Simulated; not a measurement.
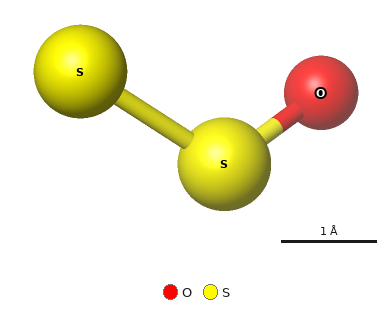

*The structure as given in the input (ball-and-stick view, seen at a tilt).*

Bond lengths as drawn: O–S 1.49 Å and S–S 1.92 Å.

## Frequency calculation, with input and output: S$_{2}$O

The run: frequency calculation of S$_{2}$O (Disulfur monoxide). Method and program: B3LYP/6-31G*, RKS.

The geometry was optimised with B3LYP/6-31G*. Figures and captions count atoms from 1; the log counts them from 0 in places.

Input
```yaml
basis:
  gaussian:
    orbitals: "6-31G*"
crystal:
  periodic: [false, false, false]
  atoms:
    - symbol: O
      position_ang: [0.462503, 1.232199, 0.504829]
    - symbol: S
      position_ang: [0.541085, -0.210134, 0.152314]
    - symbol: S
      position_ang: [-1.003578, -1.022065, -0.657143]
total_charge: 0
hamiltonian:
  xc: {name: B3LYP}
phonons:
  temperatures:
    t_min: 298.15
    t_max: 298.15
    t_step: 1
```

Run on 1 thread of Arm Neoverse V2, 24 GiB of memory available, shared host.

Launched with:
```bash
dft run molecule.yaml --threads 1 --pin off --max-ram 3480MiB --events-out events.jsonl --progress --plain --runs-dir runs
```

What the program printed
```
Functional definition: B3LYP
  name "B3LYP"
  parameter a0 = 0.2
  parameter ax = 0.72
  parameter ac = 0.81
  exchange = (1 - a0 - ax)*slater_x + ax*b88_x + a0*exact_x
  correlation = (1 - ac)*vwn_rpa_c + ac*lyp_c
487 factors; integrals over basis functions are off by at most 1.1e-4 eV
mean field evaluation 1: about -23711.1076 eV, gradient 5.2e1 eV
mean field evaluation 2: about -23658.7424 eV, gradient 1.6e2 eV
mean field evaluation 4: about -23715.4395 eV, gradient 1.6e1 eV
mean field evaluation 8: about -23716.2331 eV, gradient 2.4e-1 eV
mean field evaluation 16: about -23716.2333 eV, gradient 6.5e-5 eV
mean field -23716.23329303 eV, -871.5554980785 hartree, gradient 6.5e-5 eV, S^2 0.000000; 0 other end points of the search recorded, 0 dependent functions left out
the calculation of the forces begins
reference -23716.23346952 eV, -871.5555045645 hartree; 20, 20 occupied and 33, 33 virtual orbitals, 487 factors
these checks for a lower state are left out or cut short: stability, starts, cluster_reference, orbital_swaps, neighbouring_geometries, increment
487 factors; integrals over basis functions are off by at most 1.1e-4 eV
mean field -23716.23328051 eV, -871.5554976183 hartree, gradient 1.4e-6 eV, S^2 0.000000; 0 other end points of the search recorded, 0 dependent functions left out
the calculation of the forces begins
reference -23716.23345698 eV, -871.5555041036 hartree; 20, 20 occupied and 33, 33 virtual orbitals, 487 factors
these checks for a lower state are left out or cut short: stability, starts, cluster_reference, orbital_swaps, neighbouring_geometries, increment
487 factors; integrals over basis functions are off by at most 1.1e-4 eV
mean field -23716.23327992 eV, -871.5554975966 hartree, gradient 1.4e-6 eV, S^2 0.000000; 0 other end points of the search recorded, 0 dependent functions left out
the calculation of the forces begins
reference -23716.23345643 eV, -871.5555040834 hartree; 20, 20 occupied and 33, 33 virtual orbitals, 487 factors
these checks for a lower state are left out or cut short: stability, starts, cluster_reference, orbital_swaps, neighbouring_geometries, increment
487 factors; integrals over basis functions are off by at most 1.1e-4 eV
mean field evaluation 32: about -23716.2114 eV, gradient 1.8e-1 eV
mean field -23716.23320970 eV, -871.5554950161 hartree, gradient 1.1e-6 eV, S^2 0.000000; 0 other end points of the search recorded, 0 dependent functions left out
the calculation of the forces begins
reference -23716.23338619 eV, -871.5555015022 hartree; 20, 20 occupied and 33, 33 virtual orbitals, 487 factors
these checks for a lower state are left out or cut short: stability, starts, cluster_reference, orbital_swaps, neighbouring_geometries, increment
487 factors; integrals over basis functions are off by at most 1.1e-4 eV
mean field -23716.23321223 eV, -871.5554951090 hartree, gradient 1.4e-6 eV, S^2 0.000000; 0 other end points of the search recorded, 0 dependent functions left out
the calculation of the forces begins
reference -23716.23338872 eV, -871.5555015950 hartree; 20, 20 occupied and 33, 33 virtual orbitals, 487 factors
these checks for a lower state are left out or cut short: stability, starts, cluster_reference, orbital_swaps, neighbouring_geometries, increment
487 factors; integrals over basis functions are off by at most 1.1e-4 eV
mean field -23716.23320721 eV, -871.5554949246 hartree, gradient 1.3e-6 eV, S^2 0.000000; 0 other end points of the search recorded, 0 dependent functions left out
the calculation of the forces begins
reference -23716.23338377 eV, -871.5555014132 hartree; 20, 20 occupied and 33, 33 virtual orbitals, 487 factors
these checks for a lower state are left out or cut short: stability, starts, cluster_reference, orbital_swaps, neighbouring_geometries, increment
487 factors; integrals over basis functions are off by at most 1.1e-4 eV
mean field -23716.23320814 eV, -871.5554949587 hartree, gradient 1.4e-6 eV, S^2 0.000000; 0 other end points of the search recorded, 0 dependent functions left out
the calculation of the forces begins
reference -23716.23338456 eV, -871.5555014421 hartree; 20, 20 occupied and 33, 33 virtual orbitals, 487 factors
these checks for a lower state are left out or cut short: stability, starts, cluster_reference, orbital_swaps, neighbouring_geometries, increment
487 factors; integrals over basis functions are off by at most 1.1e-4 eV
mean field evaluation 64: about -23716.2332 eV, gradient 5.9e-7 eV
mean field -23716.23320438 eV, -871.5554948207 hartree, gradient 6.0e-7 eV, S^2 0.000000; 0 other end points of the search recorded, 0 dependent functions left out
the calculation of the forces begins
reference -23716.23338086 eV, -871.5555013064 hartree; 20, 20 occupied and 33, 33 virtual orbitals, 487 factors
these checks for a lower state are left out or cut short: stability, starts, cluster_reference, orbital_swaps, neighbouring_geometries, increment
487 factors; integrals over basis functions are off by at most 1.1e-4 eV
mean field -23716.23320183 eV, -871.5554947271 hartree, gradient 1.5e-6 eV, S^2 0.000000; 0 other end points of the search recorded, 0 dependent functions left out
the calculation of the forces begins
reference -23716.23337833 eV, -871.5555012134 hartree; 20, 20 occupied and 33, 33 virtual orbitals, 487 factors
these checks for a lower state are left out or cut short: stability, starts, cluster_reference, orbital_swaps, neighbouring_geometries, increment
487 factors; integrals over basis functions are off by at most 1.1e-4 eV
mean field -23716.23322569 eV, -871.5554956039 hartree, gradient 1.4e-6 eV, S^2 0.000000; 0 other end points of the search recorded, 0 dependent functions left out
the calculation of the forces begins
reference -23716.23340213 eV, -871.5555020881 hartree; 20, 20 occupied and 33, 33 virtual orbitals, 487 factors
these checks for a lower state are left out or cut short: stability, starts, cluster_reference, orbital_swaps, neighbouring_geometries, increment
487 factors; integrals over basis functions are off by at most 1.1e-4 eV
mean field -23716.23322529 eV, -871.5554955893 hartree, gradient 1.3e-6 eV, S^2 0.000000; 0 other end points of the search recorded, 0 dependent functions left out
the calculation of the forces begins
reference -23716.23340184 eV, -871.5555020771 hartree; 20, 20 occupied and 33, 33 virtual orbitals, 487 factors
these checks for a lower state are left out or cut short: stability, starts, cluster_reference, orbital_swaps, neighbouring_geometries, increment
487 factors; integrals over basis functions are off by at most 1.1e-4 eV
mean field -23716.23328165 eV, -871.5554976602 hartree, gradient 8.4e-7 eV, S^2 0.000000; 0 other end points of the search recorded, 0 dependent functions left out
the calculation of the forces begins
reference -23716.23345815 eV, -871.5555041464 hartree; 20, 20 occupied and 33, 33 virtual orbitals, 487 factors
these checks for a lower state are left out or cut short: stability, starts, cluster_reference, orbital_swaps, neighbouring_geometries, increment
487 factors; integrals over basis functions are off by at most 1.1e-4 eV
mean field evaluation 96: about -23716.2333 eV, gradient 6.8e-2 eV
mean field -23716.23328167 eV, -871.5554976612 hartree, gradient 2.6e-6 eV, S^2 0.000000; 0 other end points of the search recorded, 0 dependent functions left out
the calculation of the forces begins
reference -23716.23345816 eV, -871.5555041471 hartree; 20, 20 occupied and 33, 33 virtual orbitals, 487 factors
Total energy: -23716.23346952 eV, -871.5555045645 hartree
Atom 0 at     0.462503     1.232199     0.504829 Å, force     0.000062     0.000577     0.000177 eV/Å
Atom 1 at     0.541085    -0.210134     0.152314 Å, force    -0.000228    -0.000579    -0.000242 eV/Å
Atom 2 at    -1.003578    -1.022065    -0.657143 Å, force     0.000167     0.000002     0.000065 eV/Å
Dipole moment:     0.173092    -0.266229    -0.004083 e Å
Vibrations: 373.18 665.36 1159.89 cm⁻¹, zero-point energy 0.136285 eV
```

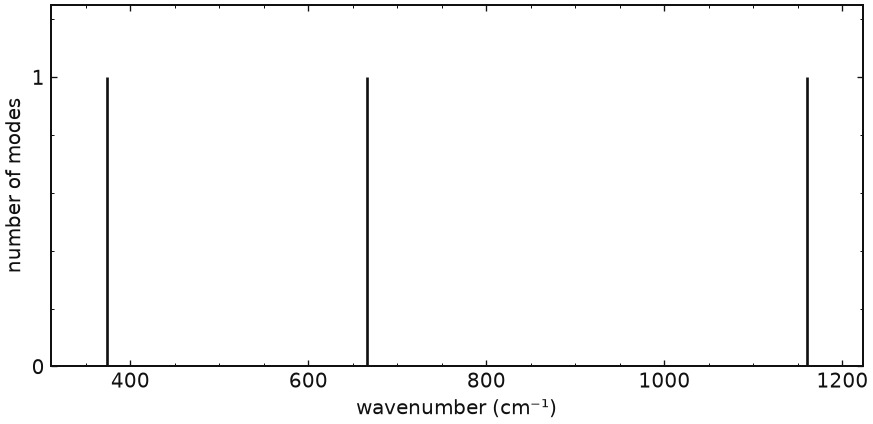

*Harmonic vibrational wavenumbers from the force constants; neighbouring modes closer than 4 cm⁻¹ are counted in one stick.*

3 modes from 373 to 1160 cm⁻¹, none imaginary.

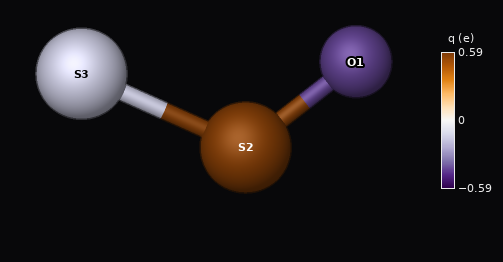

*Mulliken charges, as the colour of each atom (ball-and-stick view, seen on its broad side; atoms are numbered from 1 in the order of the input).*

By element: O −0.42 and S −0.14 to +0.56 e.

Summary

```tsv
quantity	value
outcome	converged
total energy	−871.555505 hartree
basis functions	53
largest force	0.001 eV/Å
zero-point energy	0.005008 hartree
dipole moment	1.53 D
wavenumbers, lowest and highest	373 and 1160 cm⁻¹
wall time	11 s
peak memory	0.092 GiB
```
